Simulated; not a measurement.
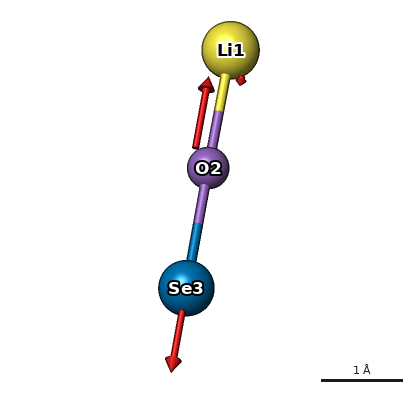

Arrows show the forces on the atoms, 0.5 Å of arrow for 1 eV/Å; forces under a tenth of the largest aren't drawn. The species is neutral and a spin doublet. Level of theory: ωB97M-V/def2-TZVPP.

On which atom is the force largest, and how large is it?

Answer. On O2: 2.01 eV/Å.

Which bond do the forces act along most?

Answer. O2–Se3, now 1.679 Å: the forces push its atoms apart, so a first step downhill lengthens it.

List the force components in the frame of the picture (x right, y up, z towards the viewer), in eV/Å.

```tsv
atom	Fx	Fy	Fz
Li1	−0.05	−0.24	0.11
O2	0.33	1.79	−0.85
Se3	−0.28	−1.55	0.74
```

The wB97M-V/def2-TZVPP run behind this (3 atoms in its input) took 1.9 min on 2 threads (processor not recorded). The program was a development build.
